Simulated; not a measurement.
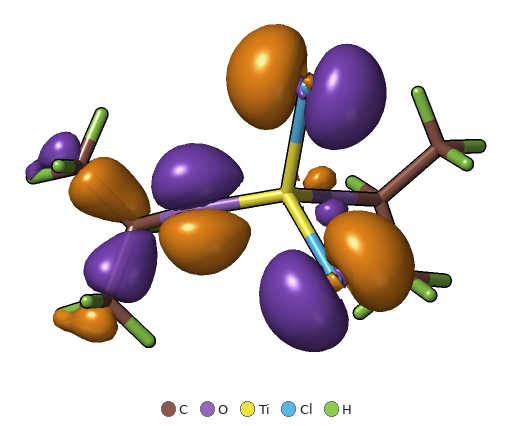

Figure. C6H14Cl2O2Ti (SMILES CC(C)[O][Ti]([Cl])([Cl])[O]C(C)C). The HOMO at ±0.1 Å⁻³ᐟ² (orange and purple are the two phases), seen at a tilt.

Geometry: PBE0-D4/def2-TZVP.

Method: RKS PBE0-D4/def2-TZVPP.

Input file:

```
crystal:
  periodic: [false, false, false]
  atoms:
    - {symbol: C, position_ang: [-0.717691, -1.740714, 2.801275]}
    - {symbol: C, position_ang: [-1.396564, -1.221173, 1.551401]}
    - {symbol: C, position_ang: [-2.902985, -1.367856, 1.592609]}
    - {symbol: O, position_ang: [-1.078169, 0.146880, 1.395947]}
    - {symbol: Ti, position_ang: [-0.263164, 1.390189, 0.474617]}
    - {symbol: Cl, position_ang: [1.348480, 2.301920, 1.695398]}
    - {symbol: Cl, position_ang: [-1.717081, 2.921160, -0.205496]}
    - {symbol: O, position_ang: [0.472755, 0.661723, -0.919583]}
    - {symbol: C, position_ang: [1.283060, 0.488892, -2.063930]}
    - {symbol: C, position_ang: [1.178231, 1.719227, -2.939733]}
    - {symbol: C, position_ang: [2.700552, 0.192209, -1.622747]}
    - {symbol: H, position_ang: [0.362801, -1.599892, 2.741369]}
    - {symbol: H, position_ang: [-0.922979, -2.806132, 2.927152]}
    - {symbol: H, position_ang: [-1.087083, -1.208617, 3.680692]}
    - {symbol: H, position_ang: [-1.002818, -1.753842, 0.675306]}
    - {symbol: H, position_ang: [-3.177243, -2.421622, 1.678734]}
    - {symbol: H, position_ang: [-3.355338, -0.964119, 0.685436]}
    - {symbol: H, position_ang: [-3.311235, -0.830441, 2.451372]}
    - {symbol: H, position_ang: [0.876752, -0.377365, -2.600520]}
    - {symbol: H, position_ang: [1.585935, 2.589918, -2.420347]}
    - {symbol: H, position_ang: [1.740711, 1.572413, -3.864317]}
    - {symbol: H, position_ang: [0.137409, 1.924641, -3.194080]}
    - {symbol: H, position_ang: [2.730966, -0.694978, -0.988139]}
    - {symbol: H, position_ang: [3.104818, 1.035735, -1.058557]}
    - {symbol: H, position_ang: [3.336479, 0.017542, -2.493357]}
basis:
  gaussian: {orbitals: def2-TZVPP}
hamiltonian: {xc: pbe0, dispersion: d4}
output: {orbitals: {seedname: orbitals}}
```

Launched as:

```sh
dft run in.yaml --threads 11 --pin off --events-out ev --progress --plain --max-ram 174080MiB --backend cuda --devices 0, --max-vram 75GiB
```

Question: Describe this orbital and give its energy.

Answer: Its weight (Hirshfeld) is mainly on Cl6 (about 30 %), Cl7 (about 30 %) and O4 (about 20 %); largely a combination of lone pairs on Cl6, Cl7 and O4. Its energy is −8.41 eV.

Timing: the PBE0-D4/def2-TZVPP single point behind this (25 atoms in its input) needed 8 s of wall time on one NVIDIA H100 GPU, with 11 threads of AMD EPYC 7R13. The host was shared, and the program was a development build.
